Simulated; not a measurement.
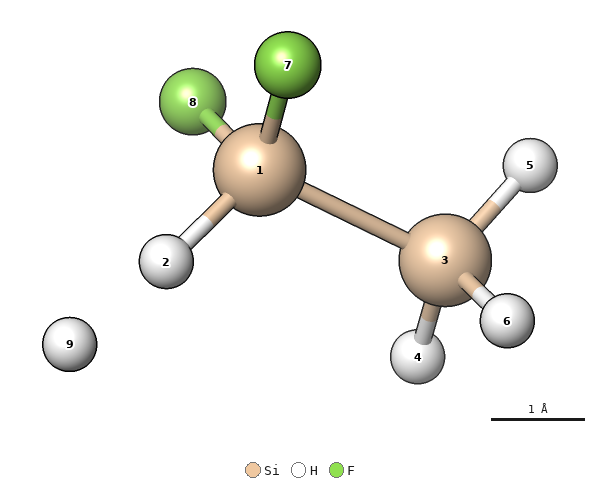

**Figure 1.** The starting structure (ball-and-stick view, seen at a tilt; atoms are numbered from 1 in the order of the input).

Run report: Si2H5F2, molecular dynamics (part 1 of 4)

Si2H5F2, multiplicity 2, computed with UKS PBE/6-31G*.

It belongs to a series of runs on one base structure; here: dynamics from the highest image of the converged band. Figures and captions count atoms from 1; the log counts them from 0 in places.

## Input
```yaml
crystal:
  periodic: [false, false, false]
  atoms:
    - { symbol: Si, position_ang: [0.004373, 0.072833, 0.047855] }
    - { symbol: H, position_ang: [-0.072447, -0.155594, 1.570887] }
    - { symbol: Si, position_ang: [2.181196, 0.011952, -0.831049] }
    - { symbol: H, position_ang: [2.795694, -1.323762, -0.532592] }
    - { symbol: H, position_ang: [2.168306, 0.229743, -2.31476] }
    - { symbol: H, position_ang: [3.007161, 1.082355, -0.180909] }
    - { symbol: F, position_ang: [-0.677894, 1.510593, -0.268404] }
    - { symbol: F, position_ang: [-0.910154, -1.060304, -0.667826] }
    - { symbol: H, position_ang: [-0.241435, -0.367813, 3.0539] }
magnetization:
  spin_polarized: true
  initial_magnetization: 1
basis:
  gaussian: { orbitals: "6-31G*" }
hamiltonian:
  xc: pbe
md:
  timestep: 0.5
  n_steps: 200
  ensemble: nve
  temperature: 300.0
  initial_velocities: maxwell_boltzmann
  seed: 11061
```

Run on 2 threads of Intel Xeon (Granite Rapids), 64 GiB of memory available, shared host.

Command:
```bash
dft run input.yaml --threads 2 --pin off --max-ram 3072MiB --backend cpu --events-out ev --progress --plain --runs-dir out
```

## Output
```
Engine: dft, x86_64-unknown-linux-gnu
Functional definition: PBE
  parameter kappa = 0.804
  parameter beta = 0.06672455060314922
  exchange = pbe_x(kappa = kappa, mu = beta*pi^2/3)
  correlation = pbe_c(beta = beta)
892 factors; their error is unknown
mean field evaluation 1: about -21253.3855 eV, gradient 2.8e1 eV
mean field evaluation 2: about -21245.9704 eV, gradient 5.8e1 eV
mean field evaluation 4: about -21255.9647 eV, gradient 1.1e0 eV
mean field evaluation 8: about -21255.8970 eV, gradient 8.0e-2 eV
mean field evaluation 16: about -21255.8970 eV, gradient 1.1e-5 eV
mean field -21255.89703059 eV, -781.1398081097 hartree, gradient 1.1e-5 eV, S^2 0.752243; 0 other end points of the search recorded, 0 dependent functions left out
the calculation of the forces begins
reference -21255.89707519 eV, -781.1398097487 hartree; 26, 25 occupied and 52, 53 virtual orbitals, 892 factors
md step     0: t =     0.00 fs  T =   300.0 K  F+E_penalty+E_count = -21255.89703059 eV  E_kin = 0.271446 eV  conserved = -21255.62558459 eV  (28 SCF iters)
these checks for a lower state are left out or cut short: starts, cluster_reference, orbital_swaps, neighbouring_geometries, increment
892 factors; their error is unknown
mean field -21255.89378194 eV, -781.1396887239 hartree, gradient 8.2e-5 eV, S^2 0.752008; 0 other end points of the search recorded, 0 dependent functions left out
the calculation of the forces begins
reference -21255.89382657 eV, -781.1396903642 hartree; 26, 25 occupied and 52, 53 virtual orbitals, 892 factors
md step     1: t =     0.50 fs  T =   296.4 K  F+E_penalty+E_count = -21255.89378194 eV  E_kin = 0.268190 eV  conserved = -21255.62559202 eV  (28 SCF iters)
[... from here on the SCF iterations and repeated set-up lines of each step are left out, up to the last step ...]
md step     2: t =     1.00 fs  T =   286.1 K  F+E_penalty+E_count = -21255.88438677 eV  E_kin = 0.258847 eV  conserved = -21255.62554013 eV  (29 SCF iters)
md step     3: t =     1.50 fs  T =   270.1 K  F+E_penalty+E_count = -21255.86979560 eV  E_kin = 0.244364 eV  conserved = -21255.62543192 eV  (29 SCF iters)
md step     4: t =     2.00 fs  T =   250.4 K  F+E_penalty+E_count = -21255.85181861 eV  E_kin = 0.226535 eV  conserved = -21255.62528353 eV  (28 SCF iters)
md step     5: t =     2.50 fs  T =   229.6 K  F+E_penalty+E_count = -21255.83286865 eV  E_kin = 0.207747 eV  conserved = -21255.62512211 eV  (28 SCF iters)
md step     6: t =     3.00 fs  T =   210.6 K  F+E_penalty+E_count = -21255.81553430 eV  E_kin = 0.190554 eV  conserved = -21255.62498056 eV  (26 SCF iters)
md step     7: t =     3.50 fs  T =   195.8 K  F+E_penalty+E_count = -21255.80206654 eV  E_kin = 0.177177 eV  conserved = -21255.62488986 eV  (26 SCF iters)
md step     8: t =     4.00 fs  T =   186.8 K  F+E_penalty+E_count = -21255.79390532 eV  E_kin = 0.169036 eV  conserved = -21255.62486941 eV  (26 SCF iters)
md step     9: t =     4.50 fs  T =   184.0 K  F+E_penalty+E_count = -21255.79138216 eV  E_kin = 0.166461 eV  conserved = -21255.62492164 eV  (26 SCF iters)
md step    10: t =     5.00 fs  T =   186.4 K  F+E_penalty+E_count = -21255.79368410 eV  E_kin = 0.168653 eV  conserved = -21255.62503123 eV  (26 SCF iters)
md step    11: t =     5.50 fs  T =   192.2 K  F+E_penalty+E_count = -21255.79908758 eV  E_kin = 0.173917 eV  conserved = -21255.62517086 eV  (26 SCF iters)
md step    12: t =     6.00 fs  T =   199.0 K  F+E_penalty+E_count = -21255.80538385 eV  E_kin = 0.180076 eV  conserved = -21255.62530830 eV  (25 SCF iters)
md step    13: t =     6.50 fs  T =   204.4 K  F+E_penalty+E_count = -21255.81037594 eV  E_kin = 0.184960 eV  conserved = -21255.62541578 eV  (25 SCF iters)
md step    14: t =     7.00 fs  T =   206.5 K  F+E_penalty+E_count = -21255.81231578 eV  E_kin = 0.186841 eV  conserved = -21255.62547518 eV  (25 SCF iters)
md step    15: t =     7.50 fs  T =   204.1 K  F+E_penalty+E_count = -21255.81019533 eV  E_kin = 0.184715 eV  conserved = -21255.62548027 eV  (25 SCF iters)
md step    16: t =     8.00 fs  T =   197.2 K  F+E_penalty+E_count = -21255.80385576 eV  E_kin = 0.178420 eV  conserved = -21255.62543554 eV  (25 SCF iters)
md step    17: t =     8.50 fs  T =   186.3 K  F+E_penalty+E_count = -21255.79393045 eV  E_kin = 0.168578 eV  conserved = -21255.62535257 eV  (25 SCF iters)
md step    18: t =     9.00 fs  T =   172.9 K  F+E_penalty+E_count = -21255.78166941 eV  E_kin = 0.156422 eV  conserved = -21255.62524696 eV  (25 SCF iters)
md step    19: t =     9.50 fs  T =   158.7 K  F+E_penalty+E_count = -21255.76869901 eV  E_kin = 0.143564 eV  conserved = -21255.62513454 eV  (25 SCF iters)
md step    20: t =    10.00 fs  T =   145.6 K  F+E_penalty+E_count = -21255.75676880 eV  E_kin = 0.131739 eV  conserved = -21255.62502966 eV  (25 SCF iters)
md step    21: t =    10.50 fs  T =   135.5 K  F+E_penalty+E_count = -21255.74751966 eV  E_kin = 0.122575 eV  conserved = -21255.62494463 eV  (28 SCF iters)
md step    22: t =    11.00 fs  T =   129.8 K  F+E_penalty+E_count = -21255.74229104 eV  E_kin = 0.117404 eV  conserved = -21255.62488749 eV  (25 SCF iters)
md step    23: t =    11.50 fs  T =   129.4 K  F+E_penalty+E_count = -21255.74198188 eV  E_kin = 0.117118 eV  conserved = -21255.62486422 eV  (25 SCF iters)
md step    24: t =    12.00 fs  T =   134.9 K  F+E_penalty+E_count = -21255.74695868 eV  E_kin = 0.122082 eV  conserved = -21255.62487687 eV  (25 SCF iters)
md step    25: t =    12.50 fs  T =   146.0 K  F+E_penalty+E_count = -21255.75701753 eV  E_kin = 0.132093 eV  conserved = -21255.62492491 eV  (25 SCF iters)
md step    26: t =    13.00 fs  T =   161.8 K  F+E_penalty+E_count = -21255.77139488 eV  E_kin = 0.146390 eV  conserved = -21255.62500487 eV  (26 SCF iters)
md step    27: t =    13.50 fs  T =   180.9 K  F+E_penalty+E_count = -21255.78882956 eV  E_kin = 0.163720 eV  conserved = -21255.62510932 eV  (26 SCF iters)
md step    28: t =    14.00 fs  T =   201.6 K  F+E_penalty+E_count = -21255.80768081 eV  E_kin = 0.182453 eV  conserved = -21255.62522806 eV  (26 SCF iters)
md step    29: t =    14.50 fs  T =   221.9 K  F+E_penalty+E_count = -21255.82609898 eV  E_kin = 0.200751 eV  conserved = -21255.62534780 eV  (26 SCF iters)
md step    30: t =    15.00 fs  T =   239.6 K  F+E_penalty+E_count = -21255.84224414 eV  E_kin = 0.216792 eV  conserved = -21255.62545194 eV  (28 SCF iters)
md step    31: t =    15.50 fs  T =   253.1 K  F+E_penalty+E_count = -21255.85454040 eV  E_kin = 0.229016 eV  conserved = -21255.62552470 eV  (28 SCF iters)
md step    32: t =    16.00 fs  T =   261.2 K  F+E_penalty+E_count = -21255.86192731 eV  E_kin = 0.236375 eV  conserved = -21255.62555225 eV  (28 SCF iters)
md step    33: t =    16.50 fs  T =   263.6 K  F+E_penalty+E_count = -21255.86406893 eV  E_kin = 0.238542 eV  conserved = -21255.62552683 eV  (28 SCF iters)
md step    34: t =    17.00 fs  T =   260.8 K  F+E_penalty+E_count = -21255.86146367 eV  E_kin = 0.236014 eV  conserved = -21255.62545001 eV  (29 SCF iters)
md step    35: t =    17.50 fs  T =   254.3 K  F+E_penalty+E_count = -21255.85540748 eV  E_kin = 0.230073 eV  conserved = -21255.62533428 eV  (29 SCF iters)
md step    36: t =    18.00 fs  T =   246.0 K  F+E_penalty+E_count = -21255.84778808 eV  E_kin = 0.222586 eV  conserved = -21255.62520245 eV  (26 SCF iters)
md step    37: t =    18.50 fs  T =   238.3 K  F+E_penalty+E_count = -21255.84072720 eV  E_kin = 0.215645 eV  conserved = -21255.62508189 eV  (26 SCF iters)
md step    38: t =    19.00 fs  T =   233.4 K  F+E_penalty+E_count = -21255.83614408 eV  E_kin = 0.211144 eV  conserved = -21255.62500020 eV  (26 SCF iters)
md step    39: t =    19.50 fs  T =   232.5 K  F+E_penalty+E_count = -21255.83533423 eV  E_kin = 0.210358 eV  conserved = -21255.62497631 eV  (25 SCF iters)
md step    40: t =    20.00 fs  T =   236.1 K  F+E_penalty+E_count = -21255.83867700 eV  E_kin = 0.213662 eV  conserved = -21255.62501549 eV  (25 SCF iters)
md step    41: t =    20.50 fs  T =   243.6 K  F+E_penalty+E_count = -21255.84554880 eV  E_kin = 0.220440 eV  conserved = -21255.62510897 eV  (25 SCF iters)
md step    42: t =    21.00 fs  T =   253.3 K  F+E_penalty+E_count = -21255.85446194 eV  E_kin = 0.229226 eV  conserved = -21255.62523590 eV  (25 SCF iters)
md step    43: t =    21.50 fs  T =   263.1 K  F+E_penalty+E_count = -21255.86339200 eV  E_kin = 0.238024 eV  conserved = -21255.62536813 eV  (28 SCF iters)
md step    44: t =    22.00 fs  T =   270.5 K  F+E_penalty+E_count = -21255.87021113 eV  E_kin = 0.244732 eV  conserved = -21255.62547864 eV  (25 SCF iters)
md step    45: t =    22.50 fs  T =   273.6 K  F+E_penalty+E_count = -21255.87311700 eV  E_kin = 0.247570 eV  conserved = -21255.62554677 eV  (25 SCF iters)
md step    46: t =    23.00 fs  T =   271.2 K  F+E_penalty+E_count = -21255.87096590 eV  E_kin = 0.245405 eV  conserved = -21255.62556131 eV  (25 SCF iters)
md step    47: t =    23.50 fs  T =   263.0 K  F+E_penalty+E_count = -21255.86345193 eV  E_kin = 0.237930 eV  conserved = -21255.62552226 eV  (25 SCF iters)
md step    48: t =    24.00 fs  T =   249.4 K  F+E_penalty+E_count = -21255.85111519 eV  E_kin = 0.225676 eV  conserved = -21255.62543881 eV  (25 SCF iters)
md step    49: t =    24.50 fs  T =   232.0 K  F+E_penalty+E_count = -21255.83520558 eV  E_kin = 0.209879 eV  conserved = -21255.62532624 eV  (24 SCF iters)
md step    50: t =    25.00 fs  T =   212.5 K  F+E_penalty+E_count = -21255.81744995 eV  E_kin = 0.192248 eV  conserved = -21255.62520183 eV  (25 SCF iters)
md step    51: t =    25.50 fs  T =   193.1 K  F+E_penalty+E_count = -21255.79977926 eV  E_kin = 0.174697 eV  conserved = -21255.62508256 eV  (25 SCF iters)
md step    52: t =    26.00 fs  T =   175.8 K  F+E_penalty+E_count = -21255.78405924 eV  E_kin = 0.159077 eV  conserved = -21255.62498269 eV  (25 SCF iters)
md step    53: t =    26.50 fs  T =   162.4 K  F+E_penalty+E_count = -21255.77185958 eV  E_kin = 0.146946 eV  conserved = -21255.62491356 eV  (25 SCF iters)
md step    54: t =    27.00 fs  T =   154.1 K  F+E_penalty+E_count = -21255.76427521 eV  E_kin = 0.139394 eV  conserved = -21255.62488090 eV  (25 SCF iters)
md step    55: t =    27.50 fs  T =   151.3 K  F+E_penalty+E_count = -21255.76181771 eV  E_kin = 0.136929 eV  conserved = -21255.62488890 eV  (25 SCF iters)
md step    56: t =    28.00 fs  T =   154.1 K  F+E_penalty+E_count = -21255.76436409 eV  E_kin = 0.139429 eV  conserved = -21255.62493546 eV  (25 SCF iters)
md step    57: t =    28.50 fs  T =   161.5 K  F+E_penalty+E_count = -21255.77118063 eV  E_kin = 0.146165 eV  conserved = -21255.62501536 eV  (25 SCF iters)
md step    58: t =    29.00 fs  T =   172.3 K  F+E_penalty+E_count = -21255.78101003 eV  E_kin = 0.155891 eV  conserved = -21255.62511933 eV  (26 SCF iters)
md step    59: t =    29.50 fs  T =   184.6 K  F+E_penalty+E_count = -21255.79222584 eV  E_kin = 0.166991 eV  conserved = -21255.62523442 eV  (25 SCF iters)
md step    60: t =    30.00 fs  T =   196.4 K  F+E_penalty+E_count = -21255.80304601 eV  E_kin = 0.177702 eV  conserved = -21255.62534361 eV  (26 SCF iters)
md step    61: t =    30.50 fs  T =   206.0 K  F+E_penalty+E_count = -21255.81179528 eV  E_kin = 0.186365 eV  conserved = -21255.62542984 eV  (26 SCF iters)
md step    62: t =    31.00 fs  T =   211.9 K  F+E_penalty+E_count = -21255.81718028 eV  E_kin = 0.191703 eV  conserved = -21255.62547683 eV  (26 SCF iters)
md step    63: t =    31.50 fs  T =   213.4 K  F+E_penalty+E_count = -21255.81853998 eV  E_kin = 0.193067 eV  conserved = -21255.62547335 eV  (26 SCF iters)
md step    64: t =    32.00 fs  T =   210.6 K  F+E_penalty+E_count = -21255.81601384 eV  E_kin = 0.190597 eV  conserved = -21255.62541693 eV  (26 SCF iters)
md step    65: t =    32.50 fs  T =   204.7 K  F+E_penalty+E_count = -21255.81057280 eV  E_kin = 0.185257 eV  conserved = -21255.62531554 eV  (26 SCF iters)
md step    66: t =    33.00 fs  T =   197.5 K  F+E_penalty+E_count = -21255.80388103 eV  E_kin = 0.178692 eV  conserved = -21255.62518881 eV  (28 SCF iters)
md step    67: t =    33.50 fs  T =   191.1 K  F+E_penalty+E_count = -21255.79798670 eV  E_kin = 0.172923 eV  conserved = -21255.62506325 eV  (25 SCF iters)
md step    68: t =    34.00 fs  T =   187.8 K  F+E_penalty+E_count = -21255.79489966 eV  E_kin = 0.169932 eV  conserved = -21255.62496765 eV  (25 SCF iters)
md step    69: t =    34.50 fs  T =   189.2 K  F+E_penalty+E_count = -21255.79614536 eV  E_kin = 0.171220 eV  conserved = -21255.62492538 eV  (25 SCF iters)
md step    70: t =    35.00 fs  T =   196.1 K  F+E_penalty+E_count = -21255.80240617 eV  E_kin = 0.177459 eV  conserved = -21255.62494701 eV  (25 SCF iters)
md step    71: t =    35.50 fs  T =   208.1 K  F+E_penalty+E_count = -21255.81334713 eV  E_kin = 0.188317 eV  conserved = -21255.62502988 eV  (25 SCF iters)
md step    72: t =    36.00 fs  T =   223.8 K  F+E_penalty+E_count = -21255.82766149 eV  E_kin = 0.202504 eV  conserved = -21255.62515717 eV  (25 SCF iters)
md step    73: t =    36.50 fs  T =   241.0 K  F+E_penalty+E_count = -21255.84332870 eV  E_kin = 0.218025 eV  conserved = -21255.62530348 eV  (25 SCF iters)
md step    74: t =    37.00 fs  T =   257.0 K  F+E_penalty+E_count = -21255.85801388 eV  E_kin = 0.232573 eV  conserved = -21255.62544066 eV  (25 SCF iters)
md step    75: t =    37.50 fs  T =   269.6 K  F+E_penalty+E_count = -21255.86951359 eV  E_kin = 0.243970 eV  conserved = -21255.62554311 eV  (25 SCF iters)
md step    76: t =    38.00 fs  T =   276.9 K  F+E_penalty+E_count = -21255.87615198 eV  E_kin = 0.250557 eV  conserved = -21255.62559483 eV  (31 SCF iters)
md step    77: t =    38.50 fs  T =   277.9 K  F+E_penalty+E_count = -21255.87704290 eV  E_kin = 0.251453 eV  conserved = -21255.62559039 eV  (31 SCF iters)
md step    78: t =    39.00 fs  T =   272.6 K  F+E_penalty+E_count = -21255.87218542 eV  E_kin = 0.246651 eV  conserved = -21255.62553457 eV  (30 SCF iters)
md step    79: t =    39.50 fs  T =   261.9 K  F+E_penalty+E_count = -21255.86239609 eV  E_kin = 0.236956 eV  conserved = -21255.62544013 eV  (24 SCF iters)
md step    80: t =    40.00 fs  T =   247.3 K  F+E_penalty+E_count = -21255.84911546 eV  E_kin = 0.223792 eV  conserved = -21255.62532389 eV  (24 SCF iters)
md step    81: t =    40.50 fs  T =   230.9 K  F+E_penalty+E_count = -21255.83414456 eV  E_kin = 0.208941 eV  conserved = -21255.62520358 eV  (24 SCF iters)
md step    82: t =    41.00 fs  T =   214.7 K  F+E_penalty+E_count = -21255.81936338 eV  E_kin = 0.194268 eV  conserved = -21255.62509507 eV  (25 SCF iters)
md step    83: t =    41.50 fs  T =   200.6 K  F+E_penalty+E_count = -21255.80647462 eV  E_kin = 0.181463 eV  conserved = -21255.62501170 eV  (25 SCF iters)
md step    84: t =    42.00 fs  T =   189.9 K  F+E_penalty+E_count = -21255.79679496 eV  E_kin = 0.171833 eV  conserved = -21255.62496194 eV  (25 SCF iters)
md step    85: t =    42.50 fs  T =   183.6 K  F+E_penalty+E_count = -21255.79111220 eV  E_kin = 0.166162 eV  conserved = -21255.62495009 eV  (25 SCF iters)
md step    86: t =    43.00 fs  T =   182.0 K  F+E_penalty+E_count = -21255.78960992 eV  E_kin = 0.164633 eV  conserved = -21255.62497730 eV  (25 SCF iters)
md step    87: t =    43.50 fs  T =   184.4 K  F+E_penalty+E_count = -21255.79185724 eV  E_kin = 0.166817 eV  conserved = -21255.62503993 eV  (25 SCF iters)
md step    88: t =    44.00 fs  T =   189.8 K  F+E_penalty+E_count = -21255.79686753 eV  E_kin = 0.171737 eV  conserved = -21255.62513019 eV  (29 SCF iters)
md step    89: t =    44.50 fs  T =   196.7 K  F+E_penalty+E_count = -21255.80322207 eV  E_kin = 0.177985 eV  conserved = -21255.62523695 eV  (24 SCF iters)
md step    90: t =    45.00 fs  T =   203.3 K  F+E_penalty+E_count = -21255.80925430 eV  E_kin = 0.183908 eV  conserved = -21255.62534596 eV  (25 SCF iters)
md step    91: t =    45.50 fs  T =   207.6 K  F+E_penalty+E_count = -21255.81328421 eV  E_kin = 0.187845 eV  conserved = -21255.62543962 eV  (25 SCF iters)
md step    92: t =    46.00 fs  T =   208.2 K  F+E_penalty+E_count = -21255.81388844 eV  E_kin = 0.188387 eV  conserved = -21255.62550150 eV  (25 SCF iters)
md step    93: t =    46.50 fs  T =   204.1 K  F+E_penalty+E_count = -21255.81016378 eV  E_kin = 0.184646 eV  conserved = -21255.62551730 eV  (25 SCF iters)
md step    94: t =    47.00 fs  T =   195.0 K  F+E_penalty+E_count = -21255.80194430 eV  E_kin = 0.176465 eV  conserved = -21255.62547965 eV  (25 SCF iters)
md step    95: t =    47.50 fs  T =   181.8 K  F+E_penalty+E_count = -21255.78991209 eV  E_kin = 0.164522 eV  conserved = -21255.62539009 eV  (25 SCF iters)
md step    96: t =    48.00 fs  T =   166.1 K  F+E_penalty+E_count = -21255.77555922 eV  E_kin = 0.150297 eV  conserved = -21255.62526195 eV  (26 SCF iters)
md step    97: t =    48.50 fs  T =   150.1 K  F+E_penalty+E_count = -21255.76097452 eV  E_kin = 0.135856 eV  conserved = -21255.62511809 eV  (26 SCF iters)
md step    98: t =    49.00 fs  T =   136.5 K  F+E_penalty+E_count = -21255.74847964 eV  E_kin = 0.123493 eV  conserved = -21255.62498662 eV  (25 SCF iters)
md step    99: t =    49.50 fs  T =   127.4 K  F+E_penalty+E_count = -21255.74018211 eV  E_kin = 0.115287 eV  conserved = -21255.62489540 eV  (25 SCF iters)
md step   100: t =    50.00 fs  T =   124.5 K  F+E_penalty+E_count = -21255.73754294 eV  E_kin = 0.112679 eV  conserved = -21255.62486429 eV  (25 SCF iters)
md step   101: t =    50.50 fs  T =   128.4 K  F+E_penalty+E_count = -21255.74106573 eV  E_kin = 0.116166 eV  conserved = -21255.62490004 eV  (25 SCF iters)
md step   102: t =    51.00 fs  T =   138.4 K  F+E_penalty+E_count = -21255.75018452 eV  E_kin = 0.125189 eV  conserved = -21255.62499550 eV  (25 SCF iters)
md step   103: t =    51.50 fs  T =   152.8 K  F+E_penalty+E_count = -21255.76337579 eV  E_kin = 0.138244 eV  conserved = -21255.62513131 eV  (25 SCF iters)
md step   104: t =    52.00 fs  T =   169.3 K  F+E_penalty+E_count = -21255.77846605 eV  E_kin = 0.153186 eV  conserved = -21255.62527974 eV  (25 SCF iters)
md step   105: t =    52.50 fs  T =   185.3 K  F+E_penalty+E_count = -21255.79306345 eV  E_kin = 0.167651 eV  conserved = -21255.62541215 eV  (25 SCF iters)
md step   106: t =    53.00 fs  T =   198.4 K  F+E_penalty+E_count = -21255.80500880 eV  E_kin = 0.179504 eV  conserved = -21255.62550480 eV  (25 SCF iters)
```

The PBE/6-31G* dynamics run behind this (9 atoms in its input) took 4.4 min on 2 threads of Intel Xeon 6975P-C (Granite Rapids). The machine was shared with other jobs. The program was a development build.
